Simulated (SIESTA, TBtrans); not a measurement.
# Transport through 9 atomic layers of GaAs(001), As-terminated, between Pt(100) leads (relaxed at zero bias, lead layers held), part 3 of 3

Which level of theory is enough for the transmission of 9 atomic layers of GaAs(001), As-terminated, between Pt(100) leads (relaxed at zero bias, lead layers held)? The current runs along the third cell vector; the first and last atoms are layers of the leads.

SIESTA 5.4.2 and TBtrans 5.4.2; PBE, numerical atomic orbitals (DZP), PseudoDojo norm-conserving files converted to PSML; other levels are named step by step (the session's first sound run).

So far, conductance (G₀): step 5 (transmission at zero bias, case PBE, DZP, periodic) 0.138. Also open channels of the lead: step 5 4.12.

### 6. The junction at zero bias, case basis SZP

This step: PBE, numerical atomic orbitals (SZP), PseudoDojo norm-conserving files converted to PSML; periodic run of the junction (SIESTA 5.4.2).

Changed here: basis SZP. A smaller basis is cheaper as a rule and a larger one more complete; the conductance shows what that is worth. The electrode was run again at this level first.

DEV.fdf reads:

```
SystemLabel DEV
NumberOfAtoms 35
NumberOfSpecies 3
%block ChemicalSpeciesLabel
  1 78 Pt
  2 33 As
  3 31 Ga
%endblock ChemicalSpeciesLabel
LatticeConstant 1.0 Ang
%block LatticeVectors
  3.970000 0.000000 0.000000
  0.000000 3.970000 0.000000
  0.000000 0.000000 39.014639
%endblock LatticeVectors
AtomicCoordinatesFormat Ang
%block AtomicCoordinatesAndAtomicSpecies
  0.000000 0.000000 0.992500 1
  1.985000 1.985000 0.992500 1
  1.985000 0.000000 2.977500 1
  0.000000 1.985000 2.977500 1
  0.000000 0.000000 4.962500 1
  1.985000 1.985000 4.962500 1
  1.985000 0.000000 6.947500 1
  0.000000 1.985000 6.947500 1
  -0.000000 0.000000 8.940041 1
  1.985000 1.985000 8.885755 1
  1.985000 -0.000000 10.829279 1
  -0.000000 1.985000 11.002352 1
  0.000000 0.000000 12.544184 2
  1.985000 0.000000 14.147273 3
  1.985000 1.985000 15.600340 2
  -0.000000 1.985000 17.067441 3
  -0.000000 0.000000 18.516534 2
  1.985000 -0.000000 19.964442 3
  1.985000 1.985000 21.432010 2
  0.000000 1.985000 22.881797 3
  0.000000 0.000000 24.484463 2
  1.985000 0.000000 26.025905 1
  0.000000 1.985000 26.202153 1
  0.000000 0.000000 28.093948 1
  1.985000 1.985000 28.153772 1
  1.985000 0.000000 30.111305 1
  0.000000 1.985000 30.086099 1
  0.000000 0.000000 32.067139 1
  1.985000 1.985000 32.067139 1
  1.985000 0.000000 34.052139 1
  0.000000 1.985000 34.052139 1
  0.000000 0.000000 36.037139 1
  1.985000 1.985000 36.037139 1
  1.985000 0.000000 38.022139 1
  0.000000 1.985000 38.022139 1
%endblock AtomicCoordinatesAndAtomicSpecies
XC.Functional GGA
XC.Authors PBE
PAO.BasisSize SZP
PAO.EnergyShift 0.01 Ry
PAO.SplitNorm 0.15
Mesh.Cutoff 300 Ry
ElectronicTemperature 300 K
Spin non-polarized
MaxSCFIterations 200
SCF.MustConverge true
SCF.DM.Tolerance 0.0001
SCF.H.Tolerance 0.001 eV
SCF.Mixer.Method Pulay
SCF.Mixer.Weight 0.05
SCF.Mixer.History 10
WriteMullikenPop 1
%block kgrid.MonkhorstPack
  8 0 0 0.0
  0 8 0 0.0
  0 0 2 0.0
%endblock kgrid.MonkhorstPack
%block TS.Elecs
  Left
  Right
%endblock TS.Elecs
%block TS.Elec.Left
  HS ELEC.TSHS
  DM-init bulk
  chemical-potential Left
  semi-inf-direction -A3
  electrode-position 1
  bulk true
  Eta 0.0001 eV
  Out-of-core true
  tbt.Out-of-core false
%endblock TS.Elec.Left
%block TS.Elec.Right
  HS ELEC.TSHS
  DM-init bulk
  chemical-potential Right
  semi-inf-direction +A3
  electrode-position end -1
  bulk true
  Eta 0.0001 eV
  Out-of-core true
  tbt.Out-of-core false
%endblock TS.Elec.Right
%block TS.ChemPots
  Left
  Right
%endblock TS.ChemPots
%block TS.ChemPot.Left
  mu V/2
  contour.eq
    begin
      C-Left
      T-Left
    end
%endblock TS.ChemPot.Left
%block TS.Contour.C-Left
  part circle
  from -120.0 eV + V/2 to -10 kT + V/2
  points 40
  method g-legendre
%endblock TS.Contour.C-Left
%block TS.Contour.T-Left
  part tail
  from prev to inf
  points 10
  method g-fermi
%endblock TS.Contour.T-Left
%block TS.ChemPot.Right
  mu -V/2
  contour.eq
    begin
      C-Right
      T-Right
    end
%endblock TS.ChemPot.Right
%block TS.Contour.C-Right
  part circle
  from -120.0 eV - V/2 to -10 kT - V/2
  points 40
  method g-legendre
%endblock TS.Contour.C-Right
%block TS.Contour.T-Right
  part tail
  from prev to inf
  points 10
  method g-fermi
%endblock TS.Contour.T-Right
TS.Elecs.Neglect.Principal true
TS.Contours.Eq.Pole 2.5 eV
%block TS.Contours.nEq
  neq
%endblock TS.Contours.nEq
%block TS.Contour.nEq.neq
  part line
  from -|V|/2 - 5 kT to |V|/2 + 5 kT
  delta 0.02 eV
  method mid-rule
%endblock TS.Contour.nEq.neq
Diag.ParallelOverK true
SaveElectrostaticPotential true
DM.UseSaveDM true
SolutionMethod diagon
TS.HS.Save true
```

The run is started by

```console
$ OMP_NUM_THREADS=1 mpirun -n 4 siesta DEV.fdf > szp.scf0.out
```

Log:

```text
[...]
initatomlists: Number of atoms, orbitals, and projectors:     35   464   994
siesta: k-grid: Number of k-points = 77
Attempting to read DM from file... Failed...
InitMesh: MESH = 48 x 48 x 432 = 995328
[...]
iscf     Eharris(eV)        E_KS(eV)     FreeEng(eV)     dDmax    Ef(eV) dHmax(eV)
[...]
scf:   36  -115104.769675  -115104.769675  -115104.885536  0.000006 -2.633045  0.002103
   scf:   37  -115104.769673  -115104.769674  -115104.885537  0.000017 -2.633045  0.001456
   scf:   38  -115104.769672  -115104.769673  -115104.885537  0.000032 -2.633018  0.001517
   scf:   39  -115104.769669  -115104.769671  -115104.885537  0.000035 -2.632993  0.000568
[...]
SCF Convergence by DM+H criterion
max |DM_out - DM_in|         :     0.0000351889
max |H_out - H_in|      (eV) :     0.0005682913
SCF cycle converged after 39 iterations
siesta:         Total = -115104.769671
siesta:         Fermi =      -2.632993
Job completed
```

It took 6.5 min on 4 MPI ranks of Arm Neoverse V1, shared host; peak memory 1.4 GiB.

This step gave:

* free energy: -115104.8855 eV
* Fermi energy: -2.633 eV
* orbitals: 464
* lead step: -0.008047 eV

Counted from each run's Fermi level, the end layer's on-site energies lie 0.0080 eV from those of the bulk electrode, a small step on average. The largest force on an atom between the electrode layers is 0.35 eV/Å.

### 7. T(E) at 0 V, case basis SZP

This step: PBE, numerical atomic orbitals (SZP), PseudoDojo norm-conserving files converted to PSML; Hamiltonian of the periodic cell between leads' self-energies (TBtrans 5.4.2).

TBT.fdf reads:

```
TS.Voltage 0 eV
TBT.HS DEV.TSHS
%block TBT.k
  14 0 0 0.0
  0 14 0 0.0
  0 0 1 0.0
%endblock TBT.k
%block TBT.Contour.line
  from -1.02 eV to 1.02 eV
  delta 0.04 eV
  method mid-rule
%endblock TBT.Contour.line
TBT.T.Bulk true
TBT.DOS.Gf true
TBT.T.Eig 0
TBT.Elecs.Eta 0.0001 eV
%include DEV.fdf
```

The run is started by

```console
$ OMP_NUM_THREADS=1 mpirun -n 4 tbtrans TBT.fdf > szp.tbt0.out
```

Log:

```text
[set-up: chosen lines alone; mixer, timer, moment and ruler lines and repeats of a warning are left out throughout]
                           *  WELCOME TO TBtrans  *
reinit: Reading from file TBT.fdf
reinit: System Label: DEV
tbt: Number of transport k-points = 100
tbt: Electronic temperature (reference)             =  300.0000 K
tbt: No applied bias
tbt:           >> Electrodes <<
tbt: >> Left
tbt:   Chemical shift                               =    0.000000 eV
tbt:   Electronic temperature                       =  300.000000 K
[...]
tbt:   Electronic temperature                       =  300.000000 K
tbt:   Electrode self-energy imaginary Eta          =  0.1000E-03 eV
ts:              >> TBtrans contour <<
 Left principal cell is perfect!
 Right principal cell is perfect!
Region (19): [A]-device
  [ 9 -- 27 ]
  [ 1 -- 8 ]
  [ 9 -- 14 ]
  [ 28 -- 35 ]
  [ 21 -- 27 ]
Region (4): [TRI] device region
tbt: [memory] sum of electrode and sparse: 8.945 MB
tbt: Estimated file size of DEV.TBT.nc: 9.095 MB
[...]
Currents (ensure entire Fermi function window):
Left -> Right, V [V] / I [A]:  0.00000     V /  0.00000     A
Left -> Right, V [V] / P [W]:  0.00000     V /  0.00000     W
```

It took 2.9 min on 4 MPI ranks; peak memory 0.21 GiB.

Numbers from this step:

```yaml
transmission_at_the_fermi_level: 0.1286
open_channels_of_the_lead: 4.175
conductance: 0.1358 G₀
conductance_per_area: 6.67e13 S/m²
```

One spin. The transmission by energy, zero at the Fermi level:

| energy (eV) | transmission |
| --- | --- |
| -1.000 | 0.0940 |
| -0.840 | 0.0661 |
| -0.680 | 0.0757 |
| -0.520 | 0.0904 |
| -0.400 | 0.104 |
| -0.240 | 0.127 |
| -0.080 | 0.126 |
| -0.040 | 0.168 |
| 0.000 | 0.129 |
| 0.080 | 0.130 |
| 0.160 | 0.162 |
| 0.240 | 0.139 |
| 0.400 | 0.111 |
| 0.520 | 0.112 |
| 0.680 | 0.132 |
| 0.840 | 0.187 |
| 1.000 | 0.234 |

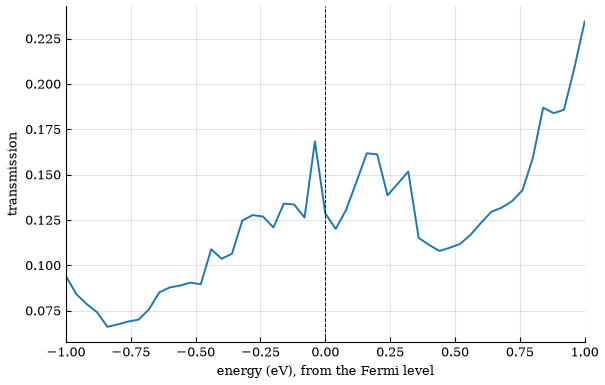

Transmission against energy.

The conductance is 0.136 G0, 1.9 % under that of the case PBE, DZP, periodic. Per area that is a resistance of 0.0150 Ω µm².

### 8. The ladder of levels

This step: transmission of one junction over levels of basis, functional and code, with cost (SIESTA post-processed).

The levels are set side by side. They share one geometry, unless a row names other leads, so they differ by the settings that each row names.

Times from shared hosts. Ladder, by row:

| level | program | T at E_F, sum over listed spins | conductance (G0) | r.m.s. of T(E) from the first row | core-minutes, all zero-bias steps |
| --- | --- | --- | --- | --- | --- |
| PBE, DZP, periodic | TBtrans | 0.1294 | 0.1383 | 0 | 97.09 |
| basis SZP | TBtrans | 0.1286 | 0.1358 | 0.01088 | 38.4 |

1e-10 stands for smaller values and for energies where a level's lead has no channel. The transmission by energy, zero at the Fermi level:

| energy (eV) | PBE, DZP, periodic | basis SZP |
| --- | --- | --- |
| -1.000 | 0.0979 | 0.0940 |
| -0.800 | 0.0685 | 0.0674 |
| -0.600 | 0.0890 | 0.0878 |
| -0.400 | 0.106 | 0.104 |
| -0.200 | 0.126 | 0.121 |
| -0.040 | 0.168 | 0.168 |
| 0.000 | 0.129 | 0.129 |
| 0.160 | 0.166 | 0.162 |
| 0.200 | 0.160 | 0.161 |
| 0.320 | 0.167 | 0.152 |
| 0.400 | 0.120 | 0.111 |
| 0.600 | 0.139 | 0.123 |
| 0.800 | 0.182 | 0.159 |
| 1.000 | 0.260 | 0.234 |

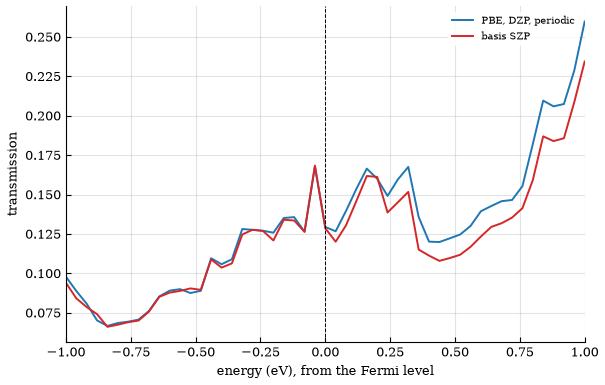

Transmission, plotted against energy.

### 9. Summary of results

| Item | Value |
| --- | --- |
| conductance, PBE, DZP, periodic | 0.138 G₀ |
| conductance, basis SZP | 0.136 G₀ |
| largest force component left on a free atom in the relaxation shown, at its settings | 0.0883 eV/Å |

**Reading.** The conductance is 0.138 G0 by PBE, DZP, periodic and spans 0.136 (basis SZP) to 0.138 G0 (PBE, DZP, periodic) over the 2 levels of the ladder counted here; side tests aren't counted. So the choice hardly matters here. In the case PBE, DZP, periodic the junction passes 3.4 % of what the lead's channels allow. Among rungs that give a conductance the cost spans 38 to 97 core-minutes on shared hosts, where costs within about 30 % count as alike and the number of cycles enters too; among the ladder's rungs the cheapest within 10 % of the conductance by PBE, DZP, periodic is basis SZP, a match at the Fermi level that need not hold over the whole curve. In the case basis SZP T(E) doesn't run one way near the Fermi level; it lies from 0.12 to 0.17 within 0.08 eV. The transverse mesh and the energy step were not refined, so the conductance is not shown to be converged. The barrier is strained to the lead's lattice, with one termination and registry; semilocal functionals give it too small a gap. Spin-orbit coupling is left out. Of the session's 8 records, 1 is not shown: repeated electrode runs and relaxations, cycles of the same form as earlier ones, some side tests of settings, or summaries that rest on unsound runs.

[Logs are printed without paths, hosts, clocks, repeated set-up lines and the standing remarks that a program may print on its own settings, such as how far it seeks lower states.]

[Hosts, paths, dates, database ids (printed as entryN), source tags and the programs' standing remarks are cut or masked in the printed files.]

[The hand estimate by Mott's formula is printed only where it lies within 25 % of the full integral.]
